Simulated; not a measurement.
# Pt(111): dipole of the cell against applied field, fitted and tested on a withheld row

System: Pt(111), 9 Pt in the cell. Cell as run: a = 2.772, b = 2.772, c = 36.106 Å, angles 90.0, 90.0, 60.0°, 9 atoms. From the study “How Pt(111) screens a field”.

Method: plane-wave DFT, r2SCAN, built-in PAW; screening of a field by a metal slab. The program's warnings: vacuum below Fermi and xc potential rough in thin density. The atoms are held at bulk positions with the tabulated experimental lattice constant.

Computed values, one withheld:

```csv
applied field (V/Å),dipole of the cell (e·Å)
-0.2,-0.1559
-0.1,-0.0780
-0.05,-0.0390
0,0.0000
0.05,0.0390
0.1,0.0780
0.2,?
0.4,0.3119
```

What dipole of the cell should the row at applied field = 0.2 V/Å hold? Fit a suitable law to the other rows.

**Law.** In a weak field the induced dipole is proportional to the field, so the points should lie on a straight line whose intercept is the permanent dipole. In symbols, p = c0 + c1 F, with dipole of the cell in e·Å.

**Fit.** Least squares on 7 rows: the means are 0.0285714 for F and 0.0222857 for the value; the sums about the means are Sxx = 0.219286 and Sxy = 0.170983. So c1 = Sxy/Sxx = 0.779726 and c0 = 0.0222857 − c1 × 0.0285714 = 7.8176e-6.

```csv
applied field (V/Å),computed,fit,computed − fit
-0.2,-0.1559,-0.15594,0.00004
-0.1,-0.0780,-0.07796,-0.00004
-0.05,-0.0390,-0.03898,-0.00002
0,0.0000,0.00001,-0.00001
0.05,0.0390,0.03899,0.00001
0.1,0.0780,0.07798,0.00002
0.4,0.3119,0.31190,0.00000
```

The slope, 0.78 e Å²/V, is the response of the cell; times 14.40 eV Å it is a polarisability volume α of 11.2 Å³. Over the cell's area of 6.654 Å², 4πα/A = 21.2 Å, which in a slab model is d (1 − 1/ε).

**Prediction.** At applied field = 0.2 V/Å the law predicts 0.15595 e·Å. The computed value is 0.1559 e·Å, within one unit of its last digit of the prediction. The row lies between fitted rows, so this is an interpolation. The miss is of the size of the rounding of the printed values.

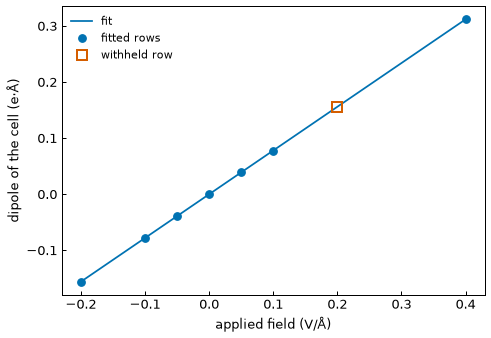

The rows, the fitted law and the withheld row.

Wall times in the study that this comes from, which may hold more runs than are used here (SCF, r2SCAN, Pt, 9 atoms, k-mesh 24×24×1, cutoff 500 eV): 8 runs, 2.6 to 3.1 min each, on 4 threads of Arm Neoverse V2, shared host.

[Logs are printed without paths, hosts, clocks, repeated set-up lines and the standing remarks that a program may print on its own settings, such as how far it seeks lower states.]

[Hosts, paths, dates, database ids (printed as entryN), source tags and the programs' standing remarks are cut or masked in the printed files.]

[Maps of the electrostatic potential energy from the program leave out the sawtooth potential of an applied field or a dipole correction, so their vacuum need not be flat; planar profiles and work functions include it.]
